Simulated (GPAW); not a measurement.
Spin states calculation of C₂H₄Sn (part 3 of 3)

C₂H₄Sn (Sn(CCH)H3), SMILES [H][Sn]([H])([H])[C]#C; revPBE/dzp, scalar-relativistic datasets (GPAW 26.7.0). The run did not end well. The geometry comes from this level: GFN2-xTB.

Geometry of the input (Å):
```
Sn -0.0073  -0.0061  -1.1505
C  -0.0015  0.0050  0.9092
C  0.0090  0.0141  2.1102
H  0.0200  0.0199  3.1628
H  1.5577  -0.0088  -1.6764
H  -0.7937  1.3435  -1.6853
H  -0.7841  -1.3676  -1.6700
```

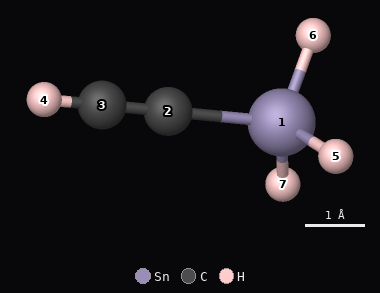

The structure (ball-and-stick view, seen at a tilt; atoms are numbered from 1 in the order of the input). Sticks mark near contacts.

What the run reported

```json
{"quantity": "outcome", "value": "not converged"}
{"quantity": "hardware", "value": "1 thread of Arm Neoverse V1, 112 GiB of memory available, shared host"}
{"quantity": "wall time", "value": "6.1 min"}
{"quantity": "peak memory", "value": "1.6 GiB"}
```

What went wrong

Settings noted for this run: nbands set to -1; conv set to {"density": 1e-06}. The run did not converge. Its last values aren't those of a finished run.
